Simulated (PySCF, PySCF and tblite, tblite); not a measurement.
# C2H6S: conformers and averaged spectra

Which conformers does C2H6S (`CCS`) populate, and what do their averaged NMR parameters look like?

Programs: PySCF 2.14.0 with density-fitted response routines of our own, and tblite 0.8.0. All values are computed, except where a source is named. Atoms count from 0 throughout.

## 1. The molecule as given

9 atoms, charge 0, multiplicity 1; geometry from: MMFF94s geometry.

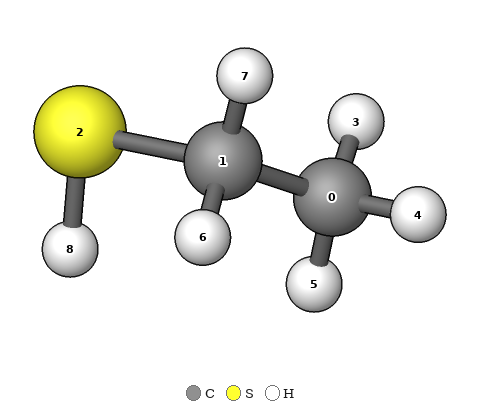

The starting geometry (carbon grey, sulfur yellow, hydrogen white), atoms numbered.

## 2. GFN2-xTB relaxation, conformer 1

What the job is given:

```
{"job": {"xc": "GFN2-xTB", "basis": "xTB", "kind": "relax"}, "charge": 0, "multiplicity": 1}
C     -0.830900     0.388900    -0.279000
C      0.197400    -0.583700     0.217900
S      1.704400    -0.529300    -0.797600
H     -1.142700     0.170100    -1.314100
H     -1.736400     0.338300     0.357200
H     -0.476800     1.422300    -0.247600
H      0.476100    -0.348500     1.256700
H     -0.189900    -1.602300     0.210100
H      2.012300     0.750100    -0.543600
```

Started as:

```
$ OMP_NUM_THREADS=1 python ens_run.py task.json out
```

The driver reads the study from task.json and runs its stages one after another.

Output:

```text
step      E/eV     max force
  0    -287.81585    1.178
  1    -287.83718    0.280
  2    -287.84087    0.225
  3    -287.84417    0.174
  4    -287.84613    0.138
  5    -287.84762    0.124
  6    -287.84806    0.053
  7    -287.84824    0.045
  8    -287.84838    0.038
  9    -287.84838    0.038
 10    -287.84845    0.026
 11    -287.84852    0.024
 12    -287.84856    0.028
 13    -287.84867    0.030
 14    -287.84872    0.025
 15    -287.84876    0.020
 16    -287.84879    0.021
 17    -287.84883    0.024
 18    -287.84886    0.016
 19    -287.84888    0.009
 20    -287.84889    0.012
 21    -287.84891    0.019
 22    -287.84894    0.022
 23    -287.84897    0.019
 24    -287.84900    0.018
 25    -287.84903    0.018
 26    -287.84906    0.024
 27    -287.84909    0.023
 28    -287.84912    0.016
 29    -287.84914    0.014
 30    -287.84916    0.018
 31    -287.84919    0.023
 32    -287.84922    0.023
 33    -287.84925    0.016
 34    -287.84927    0.014
 35    -287.84928    0.013
 36    -287.84929    0.014
 37    -287.84931    0.011
 38    -287.84931    0.006
 39    -287.84932    0.004
 40    -287.84932    0.003
```

The energy fell by 0.033 eV, and the atoms moved 0.04 Å (root mean square).

**GFN2-xTB relaxation, conformer 2**

What the job is given:

```
{"job": {"xc": "GFN2-xTB", "basis": "xTB", "kind": "relax"}, "charge": 0, "multiplicity": 1}
C     -0.988300    -0.450600    -0.094400
C      0.207900     0.427800     0.177000
S      1.750300    -0.544800     0.037500
H     -1.913500     0.152600    -0.007000
H     -0.972800    -0.858300    -1.102000
H     -1.071600    -1.280500     0.612700
H      0.251300     1.261100    -0.523300
H      0.162300     0.841000     1.202600
H      2.588000     0.457700     0.327500
```

Output:

```text
step      E/eV     max force
  0    -287.76633    0.893
  1    -287.78136    0.196
  2    -287.78294    0.114
  3    -287.78448    0.108
  4    -287.78526    0.093
  5    -287.78594    0.084
  6    -287.78623    0.047
  7    -287.78641    0.050
  8    -287.78660    0.047
  9    -287.78675    0.048
 10    -287.78684    0.025
 11    -287.78684    0.025
 12    -287.78687    0.022
 13    -287.78694    0.020
 14    -287.78696    0.018
 15    -287.78699    0.012
 16    -287.78701    0.013
 17    -287.78704    0.017
 18    -287.78705    0.015
 19    -287.78707    0.012
 20    -287.78708    0.011
 21    -287.78709    0.011
 22    -287.78710    0.008
 23    -287.78711    0.004
```

The energy fell by 0.021 eV, and the atoms moved 0.02 Å (root mean square).

## 3. DFT optimisation, start 1: PBE0-D3(BJ)/def2-SVP

What the job is given:

```
{"job": {"kind": "geom", "xc": "PBE0", "basis": "def2-SVP", "d3": "d3bj", "grid": 1, "maxiter": 40}, "charge": 0, "multiplicity": 1}
C     -0.853681     0.403347    -0.271452
C      0.192430    -0.566390     0.241259
S      1.707771    -0.555984    -0.784180
H     -1.099818     0.183162    -1.307681
H     -1.758918     0.320743     0.326930
H     -0.491448     1.428158    -0.211887
H      0.483098    -0.341512     1.267521
H     -0.164533    -1.594396     0.190007
H      1.998660     0.728865    -0.590403
```

Output:

```text
step      E/eV     max force
  0    -12996.01846   0.8387
  1    -12996.04543   0.2169
  2    -12996.04648   0.0361
  3    -12996.04673   0.0391
  4    -12996.04675   0.0042
```

It took 6.7 s on 1 thread of Arm Neoverse V2, shared host; peak memory 0.31 GiB.

The energy fell by 0.028 eV, and the atoms moved 0.04 Å (root mean square).

## 4. DFT optimisation, start 2: PBE0-D3(BJ)/def2-SVP

What the job is given:

```
{"job": {"kind": "geom", "xc": "PBE0", "basis": "def2-SVP", "d3": "d3bj", "grid": 1, "maxiter": 40}, "charge": 0, "multiplicity": 1}
C     -1.004393    -0.441670    -0.094101
C      0.195961     0.439418     0.187638
S      1.737494    -0.552330     0.032637
H     -1.919941     0.139379    -0.006042
H     -0.945292    -0.852521    -1.099442
H     -1.043250    -1.267002     0.613280
H      0.260001     1.258612    -0.528501
H      0.163068     0.836973     1.201947
H      2.451643     0.172566     0.891037
```

Output:

```text
step      E/eV     max force
  0    -12995.96491   0.6996
  1    -12995.99618   0.4733
  2    -12995.98437   0.3867
  3    -12996.00194   0.0740
  4    -12996.00328   0.3771
  5    -12996.00675   0.1555
  6    -12996.00881   0.0744
  7    -12996.00925   0.3161
  8    -12996.01061   0.0611
  9    -12996.01100   0.0135
```

Wall time 13 s (1 thread of Arm Neoverse V2, shared host); peak memory 0.31 GiB.

Relaxing gained 0.046 eV and moved the atoms by 0.15 Å on average (rms).

## 5. Shieldings, conformer 1: PBE0/pcSseg-1

What the job is given:

```
{"job": {"xc": "PBE0", "basis": "pcSseg-1", "kind": "nmr", "pop": true}, "charge": 0, "multiplicity": 1}
C     -0.868433     0.399857    -0.271116
C      0.205185    -0.550005     0.221687
S      1.717107    -0.566258    -0.793308
H     -1.144303     0.176793    -1.312378
H     -1.773370     0.323360     0.353478
H     -0.523408     1.445080    -0.232981
H      0.475095    -0.346443     1.269525
H     -0.148047    -1.592625     0.186585
H      2.073735     0.716234    -0.561377
```

Output:

```text
coarse grid: 7520 points
cycle   1  E = -477.7046126616  dE =  4.411e-02  |g| = 2.548e-01  |ddm| = 2.456e+00
cycle   2  E = -477.7071664915  dE = -2.554e-03  |g| = 2.545e-01  |ddm| = 5.248e-01
cycle   3  E = -477.7242329186  dE = -1.707e-02  |g| = 2.677e-02  |ddm| = 2.374e-01
cycle   4  E = -477.7243726991  dE = -1.398e-04  |g| = 1.527e-02  |ddm| = 4.799e-02
cycle   5  E = -477.7244306684  dE = -5.797e-05  |g| = 2.697e-03  |ddm| = 1.749e-02
cycle   6  E = -477.7244321148  dE = -1.446e-06  |g| = 9.382e-04  |ddm| = 2.543e-03
final grid: 66400 points
cycle   7  E = -477.7445018359  dE = -1.326e-05  |g| = 6.693e-03  |ddm| = 1.746e-02
cycle   8  E = -477.7444951007  dE =  6.735e-06  |g| = 8.389e-03  |ddm| = 1.283e-02
cycle   9  E = -477.7445128449  dE = -1.774e-05  |g| = 5.281e-04  |ddm| = 7.509e-03
cycle  10  E = -477.7445129140  dE = -6.902e-08  |g| = 1.131e-04  |ddm| = 5.754e-04
cycle  11  E = -477.7445129169  dE = -2.967e-09  |g| = 2.687e-05  |ddm| = 9.514e-05
cycle  12  E = -477.7445129171  dE = -1.614e-10  |g| = 6.406e-06  |ddm| = 2.665e-05
converged SCF energy = -477.7445129171

GIAO shielding tensors (ppm)
atom      isotropic    diamagn.    paramagn.     s11        s22        s33       span
  0 C      161.529     247.767     -86.238    144.076    155.460    185.052     40.976
  1 C      159.006     248.102     -89.097    142.393    162.560    172.065     29.672
  2 S      563.557    1054.924    -491.367    413.215    495.721    781.734    368.519
  3 H       29.931      29.365       0.567     26.405     28.150     35.238      8.833
  4 H       29.850      29.295       0.555     25.146     26.911     37.492     12.346
  5 H       30.346      30.185       0.160     26.583     28.845     35.608      9.025
  6 H       28.660      30.140      -1.480     22.257     28.170     35.553     13.296
  7 H       29.345      29.733      -0.388     23.689     28.164     36.182     12.493
  8 H       29.850      29.457       0.392     23.102     28.078     38.369     15.267
```

Run time: 5.3 s. Hardware: 1 thread of Arm Neoverse V2, shared host; peak memory 0.41 GiB.

In short: HOMO -6.79 eV, LUMO 0.62 eV; dipole 1.77 D.

The fields below are evaluated on a grid from the run's orbitals.

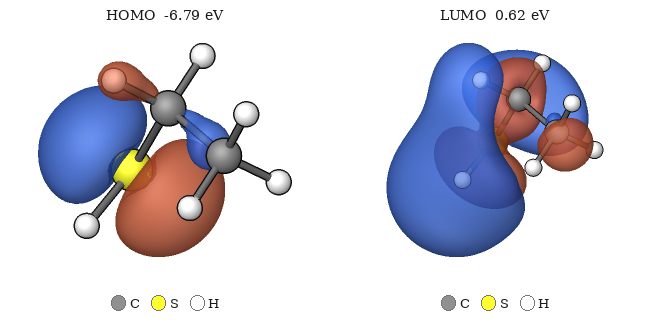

Frontier orbitals at PBE0/pcSseg-1; each surface holds 70 % of the orbital's density, blue and red mark the sign.

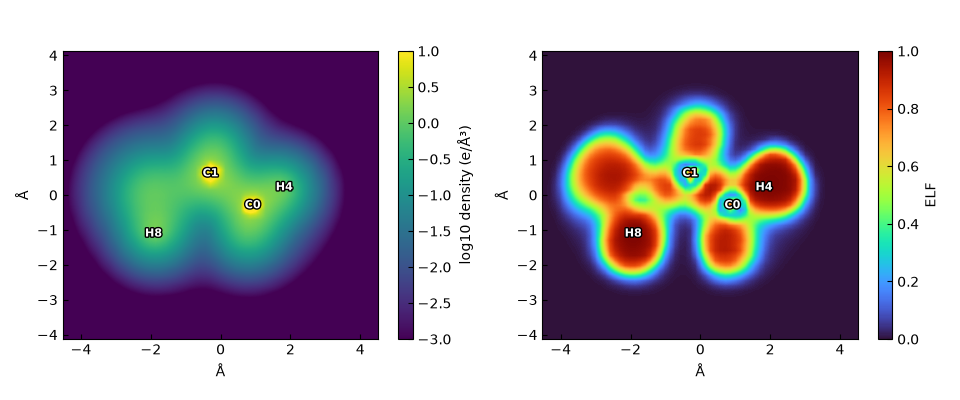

Density (left) and ELF (right) in a plane through or near 4 of the atoms.

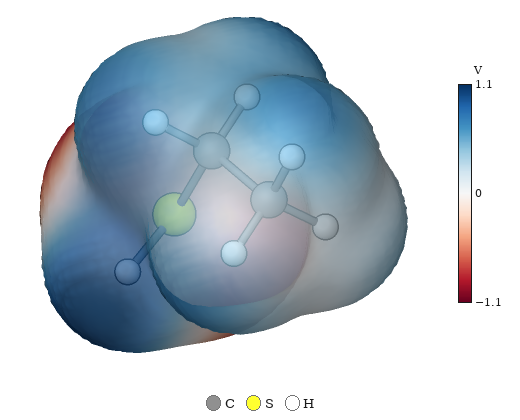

The potential that a unit positive charge feels on the 0.002 e/bohr³ surface, from -1.10 V near S2 to 1.10 V near H8.

## 6. Single-point energy, conformer 1: PBE0/def2-TZVP

The job, as its differences from that of step 5:

```diff
@@ -1,2 +1,2 @@
-{"job": {"xc": "PBE0", "basis": "pcSseg-1", "kind": "nmr", "pop": true}, "charge": 0, "multiplicity": 1}
+{"job": {"xc": "PBE0", "basis": "def2-TZVP", "kind": "sp"}, "charge": 0, "multiplicity": 1}
 C     -0.868433     0.399857    -0.271116
```

Output:

```text
coarse grid: 7520 points
cycle   1  E = -477.7984448127  dE =  3.471e-02  |g| = 2.708e-01  |ddm| = 1.981e+00
cycle   2  E = -477.7995612327  dE = -1.116e-03  |g| = 2.772e-01  |ddm| = 5.031e-01
cycle   3  E = -477.8195638438  dE = -2.000e-02  |g| = 3.238e-02  |ddm| = 2.338e-01
cycle   4  E = -477.8197466600  dE = -1.828e-04  |g| = 1.969e-02  |ddm| = 4.316e-02
cycle   5  E = -477.8198439041  dE = -9.724e-05  |g| = 3.133e-03  |ddm| = 1.624e-02
cycle   6  E = -477.8198457895  dE = -1.885e-06  |g| = 1.089e-03  |ddm| = 2.466e-03
final grid: 66400 points
cycle   7  E = -477.8154954030  dE = -2.851e-05  |g| = 7.940e-03  |ddm| = 2.925e-02
cycle   8  E = -477.8154871868  dE =  8.216e-06  |g| = 9.409e-03  |ddm| = 1.132e-02
cycle   9  E = -477.8155083655  dE = -2.118e-05  |g| = 8.965e-04  |ddm| = 6.881e-03
cycle  10  E = -477.8155085590  dE = -1.936e-07  |g| = 2.113e-04  |ddm| = 7.163e-04
cycle  11  E = -477.8155085700  dE = -1.094e-08  |g| = 4.366e-05  |ddm| = 1.665e-04
cycle  12  E = -477.8155085704  dE = -4.295e-10  |g| = 1.210e-05  |ddm| = 4.242e-05
converged SCF energy = -477.8155085704
```

It took 2.5 s on 1 thread of Arm Neoverse V2, shared host; peak memory 0.55 GiB.

This run: HOMO -6.76 eV, LUMO 0.47 eV; dipole 1.66 D.

## 7. Shieldings, conformer 2: PBE0/pcSseg-1

What the job is given:

```
{"job": {"xc": "PBE0", "basis": "pcSseg-1", "kind": "nmr", "pop": false}, "charge": 0, "multiplicity": 1}
C     -1.006804    -0.438870    -0.108909
C      0.199269     0.401906     0.264060
S      1.699203    -0.636889     0.206339
H     -1.922134     0.172118    -0.088572
H     -0.901261    -0.858967    -1.120973
H     -1.140110    -1.276276     0.593229
H      0.313720     1.244127    -0.435499
H      0.082604     0.814519     1.277817
H      2.570804     0.311757     0.610961
```

Output:

```text
coarse grid: 7520 points
cycle   1  E = -477.7028715132  dE =  4.432e-02  |g| = 2.566e-01  |ddm| = 2.462e+00
cycle   2  E = -477.7036110995  dE = -7.396e-04  |g| = 2.689e-01  |ddm| = 5.400e-01
cycle   3  E = -477.7227580412  dE = -1.915e-02  |g| = 2.536e-02  |ddm| = 2.565e-01
cycle   4  E = -477.7228803753  dE = -1.223e-04  |g| = 1.397e-02  |ddm| = 4.376e-02
cycle   5  E = -477.7229283158  dE = -4.794e-05  |g| = 3.109e-03  |ddm| = 1.717e-02
cycle   6  E = -477.7229303937  dE = -2.078e-06  |g| = 9.241e-04  |ddm| = 2.671e-03
final grid: 66400 points
cycle   7  E = -477.7433136823  dE = -1.304e-05  |g| = 6.486e-03  |ddm| = 1.711e-02
cycle   8  E = -477.7433080209  dE =  5.661e-06  |g| = 7.965e-03  |ddm| = 1.190e-02
cycle   9  E = -477.7433239282  dE = -1.591e-05  |g| = 5.719e-04  |ddm| = 6.949e-03
cycle  10  E = -477.7433240114  dE = -8.317e-08  |g| = 1.024e-04  |ddm| = 6.083e-04
cycle  11  E = -477.7433240137  dE = -2.349e-09  |g| = 2.702e-05  |ddm| = 8.449e-05
cycle  12  E = -477.7433240139  dE = -1.596e-10  |g| = 7.353e-06  |ddm| = 2.633e-05
converged SCF energy = -477.7433240139

GIAO shielding tensors (ppm)
atom      isotropic    diamagn.    paramagn.     s11        s22        s33       span
  0 C      168.604     247.110     -78.505    157.062    162.236    186.515     29.453
  1 C      160.033     248.800     -88.767    145.976    160.914    173.209     27.233
  2 S      599.894    1055.065    -455.172    456.509    490.865    852.308    395.799
  3 H       29.960      28.932       1.027     25.435     27.041     37.403     11.969
  4 H       30.165      29.246       0.919     25.979     28.439     36.079     10.100
  5 H       30.143      29.071       1.072     25.969     28.394     36.065     10.095
  6 H       28.738      30.452      -1.714     22.715     27.997     35.503     12.788
  7 H       28.775      30.263      -1.488     22.792     28.015     35.519     12.727
  8 H       29.488      29.071       0.417     21.906     26.871     39.688     17.782
```

It took 2.7 s on 1 thread of Arm Neoverse V2, shared host; peak memory 0.42 GiB.

Key values: HOMO -6.73 eV, LUMO 0.57 eV; dipole 1.76 D.

## 8. Single-point energy, conformer 2: PBE0/def2-TZVP

The job, as its differences from that of step 7:

```diff
@@ -1,2 +1,2 @@
-{"job": {"xc": "PBE0", "basis": "pcSseg-1", "kind": "nmr", "pop": false}, "charge": 0, "multiplicity": 1}
+{"job": {"xc": "PBE0", "basis": "def2-TZVP", "kind": "sp"}, "charge": 0, "multiplicity": 1}
 C     -1.006804    -0.438870    -0.108909
```

Output:

```text
coarse grid: 7520 points
cycle   1  E = -477.7970879762  dE =  3.466e-02  |g| = 2.715e-01  |ddm| = 1.988e+00
cycle   2  E = -477.7960286977  dE =  1.059e-03  |g| = 2.911e-01  |ddm| = 5.323e-01
cycle   3  E = -477.8182917681  dE = -2.226e-02  |g| = 3.234e-02  |ddm| = 2.494e-01
cycle   4  E = -477.8184840356  dE = -1.923e-04  |g| = 1.773e-02  |ddm| = 4.209e-02
cycle   5  E = -477.8185615004  dE = -7.746e-05  |g| = 3.857e-03  |ddm| = 1.614e-02
cycle   6  E = -477.8185646458  dE = -3.145e-06  |g| = 1.145e-03  |ddm| = 3.004e-03
final grid: 66400 points
cycle   7  E = -477.8146458517  dE = -2.754e-05  |g| = 7.517e-03  |ddm| = 2.829e-02
cycle   8  E = -477.8146395662  dE =  6.286e-06  |g| = 8.628e-03  |ddm| = 1.056e-02
cycle   9  E = -477.8146571230  dE = -1.756e-05  |g| = 9.279e-04  |ddm| = 6.372e-03
cycle  10  E = -477.8146573368  dE = -2.138e-07  |g| = 2.041e-04  |ddm| = 7.421e-04
cycle  11  E = -477.8146573470  dE = -1.022e-08  |g| = 3.740e-05  |ddm| = 1.637e-04
cycle  12  E = -477.8146573473  dE = -3.001e-10  |g| = 1.070e-05  |ddm| = 2.969e-05
converged SCF energy = -477.8146573473
```

It took 2.5 s on 1 thread of Arm Neoverse V2, shared host; peak memory 0.55 GiB.

This run: HOMO -6.72 eV, LUMO 0.43 eV; dipole 1.66 D.

## 9. Boltzmann average: properties at PBE0/pcSseg-1

What the job is given:

```
{"job": {"study": "conf", "smiles": "CCS", "search": {"seed": 7615, "n_embed": 90, "ff_keep": 14, "window": 4.0, "nmax": 5, "temps": [180, 230, 298.15, 330, 400], "t_ref": 298.15, "order": 0.0005, "geom": true}, "level": {"nmr": {"xc": "PBE0", "basis": "pcSseg-1"}, "sp": {"xc": "PBE0", "basis": "def2-TZVP"}}, "kind": "conf"}, "charge": 0, "multiplicity": 1}
C     -0.868433     0.399857    -0.271116
C      0.205185    -0.550005     0.221687
S      1.717107    -0.566258    -0.793308
H     -1.144303     0.176793    -1.312378
H     -1.773370     0.323360     0.353478
H     -0.523408     1.445080    -0.232981
H      0.475095    -0.346443     1.269525
H     -0.148047    -1.592625     0.186585
H      2.073735     0.716234    -0.561377
```

Output:

```text
conformer  sym    E(xTB)   E(DFT)   G(298.15 K)  weight  dipole/D
    1     C1      0.000    0.000    0.000   0.7667    1.665
    2     Cs      1.349    0.569    0.705   0.2333    1.663

mean shielding (ppm) by class
class atoms           180 K      230 K   298.15 K      330 K      400 K
  0 C  0            162.604    162.896     163.18    163.281    163.453
  1 C  1            159.162    159.204    159.246     159.26    159.285
  2 S  2            569.078    570.576    572.034    572.552    573.439
  3 H  3,4,5         30.049     30.051     30.053     30.054     30.055
  4 H  6,7           28.965     28.955     28.945     28.942     28.936
  5 H  8             29.795      29.78     29.765      29.76     29.751
```

Run time: 14 s. Hardware: 1 thread of Arm Neoverse V2, shared host. This counts the runs that the step sums up.

The search (ETKDG and KDG, MMFF94s, GFN2-xTB) embedded 90 structures, kept 2 distinct ones after the force field and 2 after xTB; 2 were carried on (window 4.0 kcal/mol at the search's own energies). Energies: PBE0/def2-TZVP with D3(BJ).

Conformer by conformer (298 K):

```
no.  group  mirror pair  ΔE xTB  ΔE DFT    ΔG  weight (%)  μ (D)  C0–C1–S2–H8 (°)      A, B, C (GHz)
  1     C1          yes    0.00    0.00  0.00        76.7   1.67               64  29.00, 5.27, 4.84
  2     Cs           no    1.35    0.57  0.70        23.3   1.66             -178  28.68, 5.46, 4.87
```

Energies in kcal/mol. ΔG holds xTB vibrations and rotation, symmetry numbers and mirror pairs.

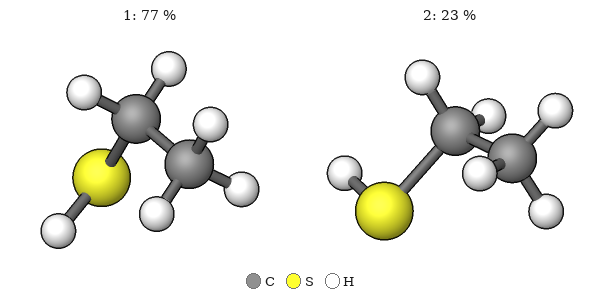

Conformers, most populated first.

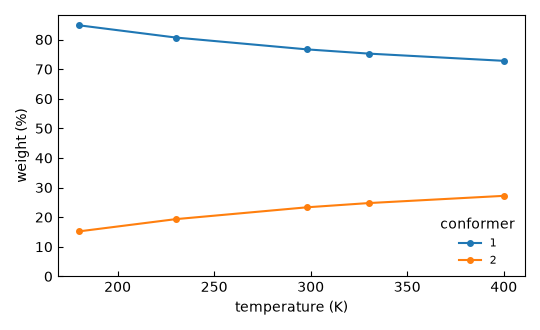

Weights against temperature.

Other ways of weighting, at the same temperature:

```
                                  scheme    1   2  mean μ (D)
                         DFT free energy   77  23        1.67
            DFT energy, symmetry counted   84  16        1.67
                        DFT energy alone   72  28        1.66
            xTB energy, symmetry counted   95   5        1.67
                         xTB free energy   92   8        1.67
                   lowest conformer only  100   0        1.67
                           equal weights   50  50        1.66
conformers found from three starts alone  100   0        1.67
```

Shifts against references run at the same level (13C TMS 184.4, 1H TMS 31.27, 33S CS2 496 ppm of shielding), by class of atoms, at 298 K:

```
     atoms                         environment  no. 1  no. 2  average
        C1                 sp3 CH2 bonded to S   25.4   24.4     25.2
        C0                       methyl carbon   22.9   15.8     21.2
    H6, H7  hydrogen on an sp3 CH2 bonded to S   2.26   2.51     2.32
        H8          hydrogen on a thiol sulfur   1.42   1.78     1.50
H3, H4, H5         hydrogen on a methyl carbon   1.22   1.18     1.21
        S2                        thiol sulfur    -68   -104      -76
```

Effective distances for nuclear Overhauser effects, ⟨r⁻⁶⟩^(−1/6) over all pairs of two classes (Å): H3···H6 2.64; H6···H8 2.80; H3···H8 3.20.

## 10. Shieldings, conformer 1: PBE0/pcSseg-1

What the job is given:

```
{"job": {"xc": "PBE0", "basis": "pcSseg-1", "kind": "nmr", "pop": false}, "charge": 0, "multiplicity": 1}
C     -0.868433     0.399857    -0.271116
C      0.205185    -0.550005     0.221687
S      1.717107    -0.566258    -0.793308
H     -1.144303     0.176793    -1.312378
H     -1.773370     0.323360     0.353478
H     -0.523408     1.445080    -0.232981
H      0.475095    -0.346443     1.269525
H     -0.148047    -1.592625     0.186585
H      2.073735     0.716234    -0.561377
```

Output:

```text
coarse grid: 7520 points
cycle   1  E = -477.7046126616  dE =  4.411e-02  |g| = 2.548e-01  |ddm| = 2.456e+00
cycle   2  E = -477.7071664915  dE = -2.554e-03  |g| = 2.545e-01  |ddm| = 5.248e-01
cycle   3  E = -477.7242329186  dE = -1.707e-02  |g| = 2.677e-02  |ddm| = 2.374e-01
cycle   4  E = -477.7243726991  dE = -1.398e-04  |g| = 1.527e-02  |ddm| = 4.799e-02
cycle   5  E = -477.7244306684  dE = -5.797e-05  |g| = 2.697e-03  |ddm| = 1.749e-02
cycle   6  E = -477.7244321148  dE = -1.446e-06  |g| = 9.382e-04  |ddm| = 2.543e-03
final grid: 66400 points
cycle   7  E = -477.7445018359  dE = -1.326e-05  |g| = 6.693e-03  |ddm| = 1.746e-02
cycle   8  E = -477.7444951007  dE =  6.735e-06  |g| = 8.389e-03  |ddm| = 1.283e-02
cycle   9  E = -477.7445128449  dE = -1.774e-05  |g| = 5.281e-04  |ddm| = 7.509e-03
cycle  10  E = -477.7445129140  dE = -6.902e-08  |g| = 1.131e-04  |ddm| = 5.754e-04
cycle  11  E = -477.7445129169  dE = -2.967e-09  |g| = 2.687e-05  |ddm| = 9.514e-05
cycle  12  E = -477.7445129171  dE = -1.614e-10  |g| = 6.406e-06  |ddm| = 2.665e-05
converged SCF energy = -477.7445129171

GIAO shielding tensors (ppm)
atom      isotropic    diamagn.    paramagn.     s11        s22        s33       span
  0 C      161.529     247.767     -86.238    144.076    155.460    185.052     40.976
  1 C      159.006     248.102     -89.097    142.393    162.560    172.065     29.672
  2 S      563.557    1054.924    -491.367    413.215    495.721    781.734    368.519
  3 H       29.931      29.365       0.567     26.405     28.150     35.238      8.833
  4 H       29.850      29.295       0.555     25.146     26.911     37.492     12.346
  5 H       30.346      30.185       0.160     26.583     28.845     35.608      9.025
  6 H       28.660      30.140      -1.480     22.257     28.170     35.553     13.296
  7 H       29.345      29.733      -0.388     23.689     28.164     36.182     12.493
  8 H       29.850      29.457       0.392     23.102     28.078     38.369     15.267
```

Wall time 2.8 s (1 thread of Arm Neoverse V2, shared host); peak memory 0.42 GiB.

In short: HOMO -6.79 eV, LUMO 0.62 eV; dipole 1.77 D.

(Part 1 of 3 ends here.)
